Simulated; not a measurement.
# LuCd: geometry relaxation

The run: geometry relaxation of LuCd (Pm-3m, 2 atoms in the cell). Method and program: DFT, PBEsol, all-electron LAPW, scalar-relativistic, no spin polarisation.

It belongs to a series of runs on one base structure; here: cell and atoms relaxed, LAPW.

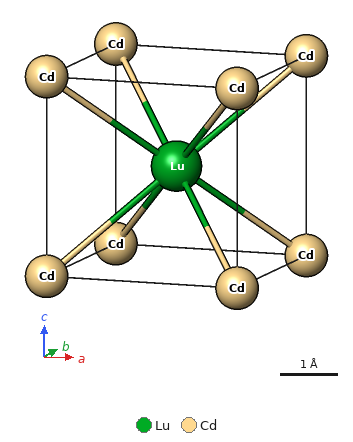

Figure 1. The starting structure (ball-and-stick view of the cell of the calculation, seen slightly off an axis). Near neighbours in the crystal (not all of them lie inside the picture): Lu has 8 Cd at 3.12 Å; Cd has 8 Lu at 3.12 Å.

## The input
```yaml
crystal:
  lattice:
    - [3.607062049, 0.0, 0.0]
    - [0.0, 3.607062049, 0.0]
    - [0.0, 0.0, 3.607062049]
  atoms:
    - { symbol: Lu, position: [0.5, 0.5, 0.5] }
    - { symbol: Cd, position: [0.0, 0.0, 0.0] }
kpoints:
  mp_grid: { grid: [11, 11, 11] }
scf:
  occupations: { method: fermi_dirac, width: 0.05 }
hamiltonian:
  xc: pbesol
  pseudopotentials: { kind: all_electron, lapw: { basis_error: 0.0005 } }
output:
  forces: true
  stress: true
  eigenvalues: true
relax:
  f_tol: 0.005
  max_steps: 12
  cell: {}
```

Run on 1 thread of Arm Neoverse V1, 112 GiB of memory available, shared host.

Command:
```bash
dft run input.yaml --threads 1 --pin off --max-ram 2048MiB --backend cpu --events-out ev --progress --plain --runs-dir out
```

## What the program printed
```
The last accepted step is kept in [file] (removed where the run ends without a failure and the disk answers)
LAPW: plane waves up to 7.999 Å⁻¹, error target 5.0e-4 eV per atom; small_component_spin mean_spin; Cd in spheres of 1.482 Å, 20 of its electrons in bands, Dirac shells []; Lu in spheres of 1.548 Å, 35 of its electrons in bands, Dirac shells [] (how accurate: hamiltonian.pseudopotentials.lapw.basis_error, Limitations)
Engine: dft, aarch64-unknown-linux-gnu
Pseudopotentials: kind: all_electron
Pseudopotential: Lu, LAPW, valence charge 35, lapw/all_electron/scalar/gaussian/Lu, Koelling and Harmon's equation, gaussian nucleus
Pseudopotential: Cd, LAPW, valence charge 20, lapw/all_electron/scalar/gaussian/Cd, Koelling and Harmon's equation, gaussian nucleus
Functional definition: PBEsol
  exchange = pbesol_x
  correlation = pbesol_c
Crystal: 2 atoms, lattice volume = 46.931 Å³
Basis set: ecut = 243.75264187829043 eV, 437 PW (Γ), exchange–correlation at level 2
Bands: 33, of which v1, the nominal top of the filled ones, is band 28 counted from 1 (27 counted from 0)
Symmetry: 48 space group operations
Space group: Pm-3m (ITA 221), of the structure as read, at distance tolerance 3.6e-5 Å
k-points: 56 of 1331
Non-local potential: Lu, projectors of the file, none
Non-local potential: Cd, projectors of the file, none
Initial density: superposition of atomic densities (chi_scale 0.1, normalization cell, long waves kept (reshape's long-wave potential 0.00 eV rms))
Initial wavefunctions: plane waves of lowest kinetic energy (no species holds an atomic orbital)
Functional: x = pbesol(κ = 0.804, μ = 0.12345679012345678), c = pbesol(β = 0.046)
iter 1 solved again at ethr=2.02e-4 eV; its pass at ethr=1.00e-1 eV (dr2=1.11e-1 eV) is discarded
SCF iter   1: F=—  HF=-548288.080442 eV  |F-HF|=—  |Δ(HF+E_count)|=         —  Δρ=1.65e-2  dr2=1.12e-1  ethr=2.02e-4  ⟨swp⟩=2.8  Hψ=11846  notcnv=0
preconditioner: auto → Kerker (q_TF=auto, 2.801 Å⁻¹)  [metal: Δε(μ)=0.067 eV  Ē_g=12.605 eV  σ=0.050 eV  W_gap=0.30  n_scr=18 (ndim 8)  ℏωp=32.1 eV  f_vac=0.000  D(μ)=1.12/eV (n_scr^D=6)]
SCF iter   2: F=—  HF=-548287.876882 eV  |F-HF|=—  |Δ(HF+E_count)|=   2.04e-1  Δρ=9.35e-3  dr2=6.66e-2  ethr=2.02e-4  ⟨swp⟩=3.0  Hψ=6020  notcnv=0
SCF iter   3: F=—  HF=-548287.831363 eV  |F-HF|=—  |Δ(HF+E_count)|=   4.55e-2  Δρ=7.99e-3  dr2=4.46e-2  ethr=1.21e-4  ⟨swp⟩=2.0  Hψ=5542  notcnv=0
SCF iter   4: F=—  HF=-548287.829961 eV  |F-HF|=—  |Δ(HF+E_count)|=   1.40e-3  Δρ=4.21e-3  dr2=1.30e-2  ethr=8.10e-5  ⟨swp⟩=2.0  Hψ=5535  notcnv=0
SCF iter   5: F=—  HF=-548287.820932 eV  |F-HF|=—  |Δ(HF+E_count)|=   9.03e-3  Δρ=3.03e-3  dr2=8.53e-3  ethr=2.37e-5  ⟨swp⟩=2.0  Hψ=5543  notcnv=0
iter 6 solved again at ethr=6.60e-7 eV; its pass at ethr=1.55e-5 eV (dr2=3.63e-4 eV) is discarded
SCF iter   6: F=—  HF=-548287.820277 eV  |F-HF|=—  |Δ(HF+E_count)|=   6.55e-4  Δρ=6.49e-4  dr2=3.62e-4  ethr=6.60e-7  ⟨swp⟩=2.0  Hψ=9085  notcnv=0
SCF iter   7: F=—  HF=-548287.820213 eV  |F-HF|=—  |Δ(HF+E_count)|=   6.38e-5  Δρ=2.52e-4  dr2=3.95e-5  ethr=6.59e-7  ⟨swp⟩=2.0  Hψ=5543  notcnv=0
SCF iter   8: F=—  HF=-548287.820216 eV  |F-HF|=—  |Δ(HF+E_count)|=   3.25e-6  Δρ=8.28e-5  dr2=5.53e-6  ethr=7.18e-8  ⟨swp⟩=2.0  Hψ=5543  notcnv=0
SCF iter   9: F=—  HF=-548287.820215 eV  |F-HF|=—  |Δ(HF+E_count)|=   1.35e-6  Δρ=3.04e-5  dr2=6.93e-7  ethr=1.01e-8  ⟨swp⟩=2.0  Hψ=5543  notcnv=0
SCF iter  10: F=-548287.820215 eV  HF=-548287.820215 eV  |F-HF|=2.64e-8  |Δ(HF+E_count)|=   9.66e-8  Δρ=1.03e-5  dr2=7.32e-8  ethr=1.26e-9  ⟨swp⟩=2.0  Hψ=5543  notcnv=0
SCF 1 converged in 10 iterations: F = -548287.820215 eV  dr2 = 7.32e-8
relax step   1: F+E_penalty+E_count = -548287.82021494 eV  Δ(F+E_penalty+E_count) = +0.000e0 eV  max|allowed force component| = 1.972e-30 eV/Å  Δτ_max = 0.0000 Å  P = -0.002 GPa  Ω = 46.931 Å³  (10 SCF iters, accepted)
Initial density: handed on by an earlier stage of this run
Initial wavefunctions: those handed on with the density
iter 1 solved again at ethr=3.97e-11 eV; its pass at ethr=1.00e-1 eV (dr2=2.18e-8 eV) is discarded
SCF iter   1: F=—  HF=-548287.820215 eV  |F-HF|=—  |Δ(HF+E_count)|=         —  Δρ=5.32e-6  dr2=2.23e-8  ethr=3.97e-11  ⟨swp⟩=4.7  Hψ=9398  notcnv=0
preconditioner: auto → Kerker (q_TF=auto, 2.801 Å⁻¹)  [metal: Δε(μ)=0.068 eV  Ē_g=13.137 eV  σ=0.050 eV  W_gap=0.31  n_scr=18 (ndim 8)  ℏωp=32.1 eV  f_vac=0.000  D(μ)=1.13/eV (n_scr^D=6)]
SCF iter   2: F=-548287.820215 eV  HF=-548287.820215 eV  |F-HF|=3.03e-9  |Δ(HF+E_count)|=   7.17e-8  Δρ=3.87e-6  dr2=1.34e-8  ethr=3.97e-11  ⟨swp⟩=2.2  Hψ=5555  notcnv=0
SCF 2 converged in 2 iterations: F = -548287.820215 eV  dr2 = 1.34e-8
relax step   2: F+E_penalty+E_count = -548287.82021495 eV  Δ(F+E_penalty+E_count) = -9.546e-9 eV  max|allowed force component| = 6.311e-30 eV/Å  Δτ_max = 0.0000 Å  P = -0.002 GPa  Ω = 46.931 Å³  stress off target by 1.85e-3 GPa  SCF on the basis re-selected at this cell (its energy is not comparable with the rows above)  (2 SCF iters)
```

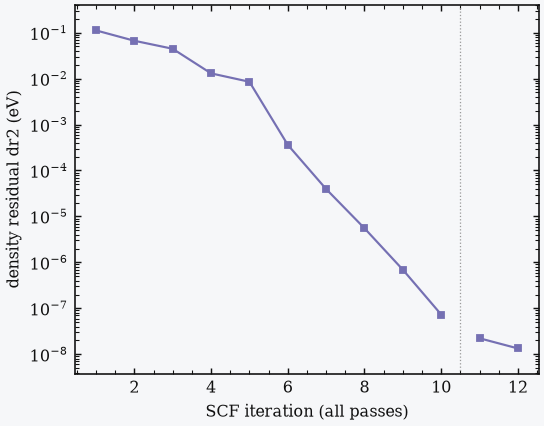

Figure 2. Convergence of the self-consistent field: density residual dr2 against the SCF iteration. The dotted lines part the SCF passes of the relaxation: geometry steps, rejected trials and re-solves on a re-selected basis. The passes take 10 and 2 iterations.

```
basis re-selected at this cell: Δ(F+E_penalty+E_count) = -9.546e-9 eV, ΔP = -0.000 GPa vs the last step (what re-selecting the basis moved, after the strain that the cell walked since its last selection, with what the two solves' SCF thresholds leave and, on support functions, any second-order correction that the steps lacked; it is no measure of the basis error at this ecutwfc). This SCF's stress stands 1.85e-3 GPa from its target on what of the cell is left free (relax.cell.stress_tol is 5.00e-2 GPa) and its largest allowed force component is 6.31e-30 eV/Å (relax.f_tol is 5.00e-3 eV/Å): within both
SCF converged after 2 iterations
Free energy (F): -548287.820215 eV
Harris-Foulkes:  -548287.820215 eV  (|F-HF|=3.03e-9)
Internal energy: -548287.810022 eV  (E = F + TS)
E sigma→0 (E₀):  -548287.815119 eV
Entropy (-TS):   -0.010193 eV (-5.096 meV/atom)
Fermi energy:    16.668564 eV
--- Per-component energies (eV) ---
  E_band       = -1994.056794
  E_kinetic    = 598727.856101
  E_xc         = -12225.535575
  E_electrostatic = -1134790.130548  (all electrons and nuclei)
  E_smearing   = -0.010193  (= −TS)
  E_closure    = 0.000000  (closes the sum)
  E_atoms      = -548281.086009  (free atoms, spherical and without spin; not in F)
  Σ components = -548287.820215   (vs F -548287.820215, Δ=0.00e0)
  Basis errors (estimates in eV, not in F): energy 1.4e-4 per atom: plane waves 1.2e-4 (6.2e-5 summed), levels above the bands 8.6e-44, relativity 1.8e-8, radial functions 2.0e-5, core shells 5.0e-7; eigenvalues (radial functions only) 4.9e-7; not estimated: angular momenta, meshes, grids; target (lapw.basis_error) 5.0e-4; muffin-tin radii Cd 1.482 Å, Lu 1.548 Å
--- Forces (eV/Å), atoms counted from 1 ---
  atom   1  Lu     0.00000000    -0.00000000    -0.00000000
  atom   2  Cd     0.00000000     0.00000000     0.00000000
  max |Σ_I F_I| component: 1.26e-29 eV/Å
--- Stress (GPa, compression-positive) ---
       -0.001847      -0.000000       0.000000
       -0.000000      -0.001847       0.000000
        0.000000       0.000000      -0.001847
  P = ⅓ Tr σ = -0.0018 GPa (-0.018 kbar)
--- Band table (eV; the first three rows and the last of 56) ---
  k-point 0: bands = ["-170.4970", "-170.4970", "-170.4921", "-170.4921", "-170.4921", "-85.9587", "-47.0234", "-47.0234", "-47.0234", "-39.9288", "-10.5306", "-10.5306", "-10.5306", "7.7576", "7.7576", "8.1289", "8.1289", "8.1289", "8.8610", "11.3039", "11.3039", "11.3039", "11.3102", "11.3102", "11.3102", "11.3262", "16.9120", "16.9120", "21.1390", "21.1390", "21.1390", "21.3447", "21.3447"]
  k-point 1: bands = ["-170.4970", "-170.4970", "-170.4921", "-170.4921", "-170.4921", "-85.9587", "-47.0236", "-47.0233", "-47.0233", "-39.9284", "-10.5455", "-10.5295", "-10.5295", "7.7642", "7.7863", "8.1213", "8.1213", "8.1309", "8.9872", "11.3043", "11.3054", "11.3054", "11.3070", "11.3125", "11.3125", "11.3274", "16.8371", "16.9190", "20.2919", "20.2919", "20.8962", "21.1303", "22.2886"]
  k-point 2: bands = ["-170.4970", "-170.4970", "-170.4921", "-170.4921", "-170.4921", "-85.9587", "-47.0241", "-47.0233", "-47.0233", "-39.9272", "-10.5852", "-10.5266", "-10.5266", "7.7820", "7.8620", "8.1013", "8.1013", "8.1362", "9.3619", "11.2987", "11.3056", "11.3093", "11.3093", "11.3188", "11.3188", "11.3307", "16.4288", "16.9382", "19.4814", "19.4814", "20.3772", "21.1067", "23.3989"]
  k-point 55: bands = ["-170.4970", "-170.4970", "-170.4921", "-170.4921", "-170.4921", "-85.9585", "-47.0255", "-47.0255", "-47.0255", "-39.9130", "-10.6687", "-10.6686", "-10.6686", "7.8813", "7.8944", "7.8944", "8.3976", "8.3976", "11.2656", "11.3014", "11.3018", "11.3018", "11.3302", "11.3302", "11.3312", "14.5236", "14.8897", "14.8897", "17.5940", "20.6988", "20.9684", "20.9684", "22.9341"]
--- Relaxed structure (1 steps of the walk, 1 accepted, 1 SCFs on fresh bases) ---
  F+E_penalty+E_count = -548287.82021495 eV   max|allowed force component| = 6.311e-30 eV/Å   (the final SCF, on the basis selected at the relaxed cell)
  cell:  # Å, volume = 46.9311 Å³
    - [3.607062049, 0.0, 0.0]
    - [0.0, 3.607062049, 0.0]
    - [0.0, 0.0, 3.607062049]
  atoms:
    - { symbol: Lu, position: [0.49999999999999994, 0.49999999999999994, 0.49999999999999994] }
    - { symbol: Cd, position: [0.0, 0.0, 0.0] }
```

## Trajectory as extended XYZ (Å, eV, eV/Å), 2 frames, from step=1 to step=2
```
2
Lattice="3.6071 0.0000 0.0000 0.0000 3.6071 0.0000 0.0000 0.0000 3.6071" Properties=species:S:1:pos:R:3:forces:R:3 step=1 energy=-548287.82021 pressure_GPa=-0.00
Lu    1.8035    1.8035    1.8035    0.0000   0.0000   0.0000
Cd    0.0000    0.0000    0.0000    0.0000   0.0000   0.0000
2
Lattice="3.6071 0.0000 0.0000 0.0000 3.6071 0.0000 0.0000 0.0000 3.6071" Properties=species:S:1:pos:R:3:forces:R:3 step=2 energy=-548287.82021 pressure_GPa=-0.00
Lu    1.8035    1.8035    1.8035    0.0000   0.0000   0.0000
Cd    0.0000    0.0000    0.0000    0.0000   0.0000   0.0000
```

## Results in brief

| quantity | value |
| --- | --- |
| outcome | converged |
| space group (tolerance 0.01 Å) | Pm-3m (221) |
| electrons in bands (core shells apart) | 55 |
| free energy | −548287.8202 eV |
| Fermi energy | 16.669 eV |
| pressure | 0.00 GPa |
| final volume | 46.93 Å³ |
| largest force (length of the vector) at the end | under 0.001 eV/Å |
| final cell | a = 3.607 Å, b = 3.607 Å, c = 3.607 Å, α = 90.00°, β = 90.00°, γ = 90.00° |
| wall time | 34 s |
| peak memory | 0.43 GiB |
